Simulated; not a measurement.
**CH$_{7}$GaN$_{2}$: density, localisation and related maps**

```yaml
atoms:
  - { symbol: Ga, position_ang: [-0.5843, 0.1023, -0.3652] }
  - { symbol: N, position_ang: [1.4805, -0.5410, -0.4105] }
  - { symbol: N, position_ang: [-0.6311, -0.2435, -2.0721] }
  - { symbol: H, position_ang: [1.3555, -0.7143, -1.4141] }
  - { symbol: C, position_ang: [-0.9631, 0.6083, 1.4817] }
  - { symbol: H, position_ang: [2.2174, 0.1391, -0.2703] }
  - { symbol: H, position_ang: [1.7445, -1.4010, 0.0545] }
  - { symbol: H, position_ang: [-1.5182, -0.0694, -2.5373] }
  - { symbol: H, position_ang: [-1.9938, 0.9478, 1.5884] }
  - { symbol: H, position_ang: [-0.2985, 1.4152, 1.7977] }
  - { symbol: H, position_ang: [-0.8088, -0.2436, 2.1474] }
```

The product side of a reaction path; geometry: PBE0-D4/def2-TZVP.

Level of theory: RKS PBE0-D4/def2-TZVPP.

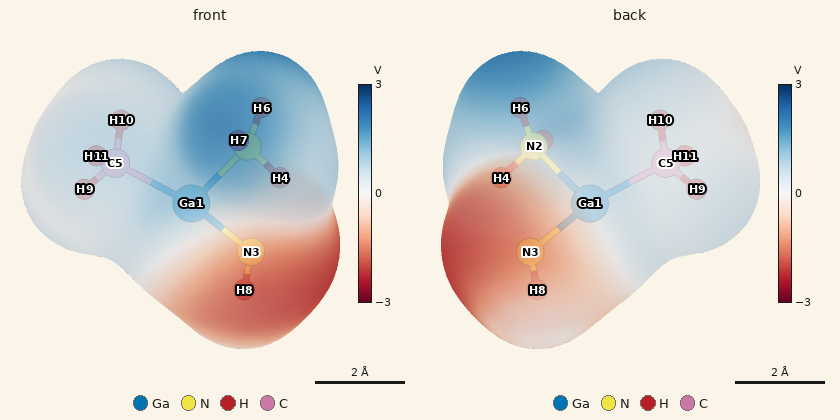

Figure 1. The molecular electrostatic potential painted on the density surface at 0.001 e/bohr³, seen from the front and from behind; red is negative and blue positive.

> Where is the surface potential most negative and most positive?

The most negative region (about −2.1 V) lies over N3, the most positive (about +2.0 V) over H6 and H7. N3 is a likely acceptor of a hydrogen bond.

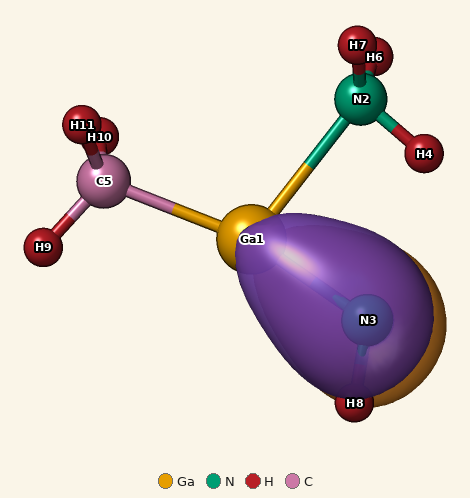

Figure 2. The HOMO at ±0.15 Å⁻³ᐟ² (orange and purple are the two phases), seen across its widest extent.

> Describe this orbital and give its energy.

Its weight (Hirshfeld) is mainly on N3 (about 65 %) and Ga1 (about 25 %). Its energy is −5.39 eV.

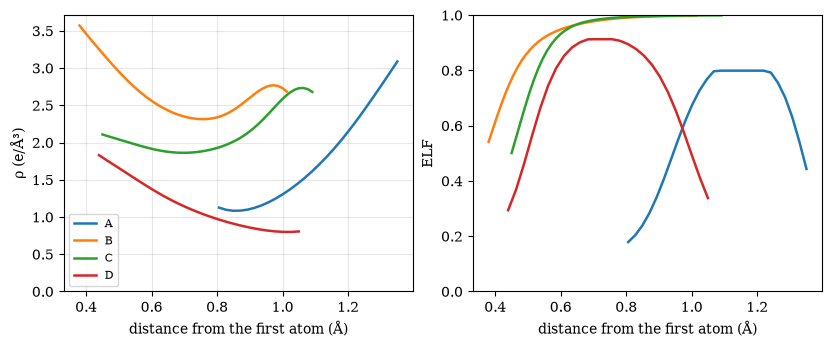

Figure 3. Electron density and electron localisation function along straight lines between neighbouring atoms. The curves leave out the atomic cores.

> Which curve belongs to which contact (C–Ga, C–H, Ga–N and N–H)? The first atom named is at distance zero.

Curve A: Ga–N (1.74 Å): ρ is about 1.1 e/Å³ halfway; the ELF peaks at about 0.80 in the valence shell of N, 0.7 Å from its nucleus, and is about 0.30 at the midpoint. Curve B: N–H (1.01 Å): ρ is about 2.9 e/Å³ halfway; the ELF climbs to about 1 towards the hydrogen, as it does in any bond to H (an ordinary covalent bond to hydrogen). Curve C: C–H (1.09 Å): ρ at the midpoint is about 2 e/Å³; the ELF climbs to about 1 towards the hydrogen (a covalent bond by its length). Curve D: C–Ga (1.95 Å): ρ at the midpoint is about 0.81 e/Å³; the ELF peaks at about 0.90 in the valence shell of C, 0.7 Å from its nucleus, and is about 0.60 at the midpoint.

Run time: a run of the PBE0-D4/def2-TZVPP calculation behind this (11 atoms in its input) needed 2.5 s on 4 threads of Arm Neoverse V2. The command was `dft run in.yaml --threads 4 --pin off --events-out ev --progress --plain --max-ram 9574MiB`. The host was shared with other jobs. The program was a development build.
